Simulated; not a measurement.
MoAs$_{4}$Pd$_{3}$

Input

```
crystal:
  lattice:
    - [5.891963629, -0.0444603786, 0.1064967889]
    - [-0.0264683029, 3.4914872502, 0.0207179398]
    - [0.0952060403, 0.0380445967, 6.3532954785]
  atoms:
    - { symbol: Mo, position: [0.5250620008, 0.5058688652, 0.7097668201] }
    - { symbol: As, position: [0.6567085508, 0.4692647231, 0.0758281611] }
    - { symbol: As, position: [0.1846519804, 0.547913598, 0.4072085919] }
    - { symbol: As, position: [0.3487599443, 0.0131690008, 0.9199871767] }
    - { symbol: As, position: [0.8071885037, -0.0177016848, 0.5768049999] }
    - { symbol: Pd, position: [-0.0010993357, 0.4892134289, 0.8150216654] }
    - { symbol: Pd, position: [0.4726487013, 0.0363614375, 0.2946543535] }
    - { symbol: Pd, position: [0.9637538775, 0.0138061731, 0.1840187071] }
kpoints:
  mp_grid: { grid: [4, 6, 4] }
hamiltonian:
  xc: pbesol
scf:
  occupations: { method: fermi_dirac, width: 0.05 }
relax:
  f_tol: 0.01
  cell: {}
  max_steps: 120
output:
  write_density: true
  write_potential: true
  elf: true
  volumetric_format: npy
```

Run with:

```sh
dft run input.yaml --threads 4 --pin off --max-ram 4608MiB --backend cpu --events-out ev --progress --plain --runs-dir out
```

Below, planes, directions and counts refer to the conventional cell (a = 5.87 Å, b = 3.49 Å, c = 6.39 Å, α = 90.00°, β = 90.02°, γ = 90.00°).

The fields are those of the run's last geometry, not of the input's.

Space group Pm (the run itself found P1); a cell that goes back to a database of computed crystals (as listed there, or changed since), not necessarily the ambient phase; started from the TiP4W3-6 prototype, which need not be the ambient phase; changed on purpose from its base cell (shaken); computed without spin polarisation.

These are results of an electronic-structure code, DFT, PBEsol, plane waves, PAW, not measurements.

**What will maps of the valence pseudo-density and electron localisation function show?**

Mo–As (2.45 Å): ρ at the midpoint is about 0.57 e/Å³; the ELF is about 0.40 at the midpoint.
As–Pd (2.53 Å): ρ is about 0.44 e/Å³ halfway; the ELF is about 0.35 at the midpoint.
Mo–As (2.66 Å): ρ is about 0.4 e/Å³ halfway; the ELF is about 0.45 at the midpoint.

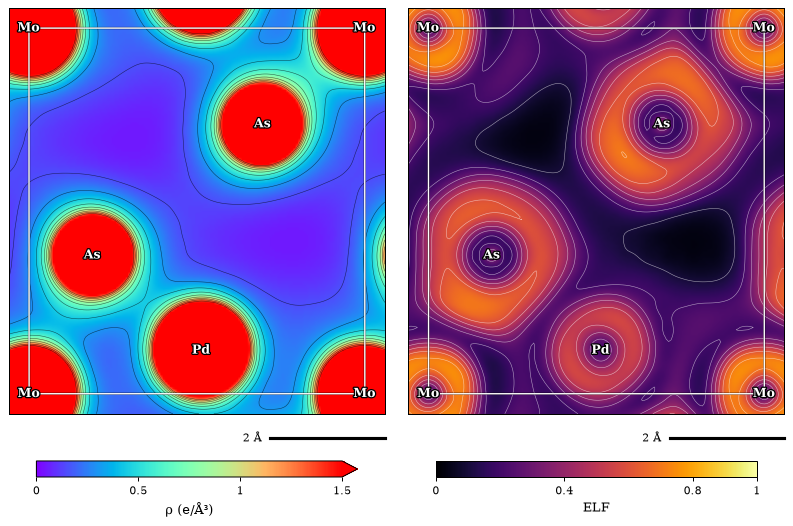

Computed valence pseudo-density and electron localisation function on the (010) plane of the conventional cell, in this order. 

In a PAW calculation such maps are meaningful between the atoms, not at the nuclei.

Cost: the PBEsol relaxation behind this (8 atoms in its input) took 2.2 min on 4 threads of Arm Neoverse V1, with a peak memory of 0.77 GiB. The host was shared, so the time is rough. The program was a development build.
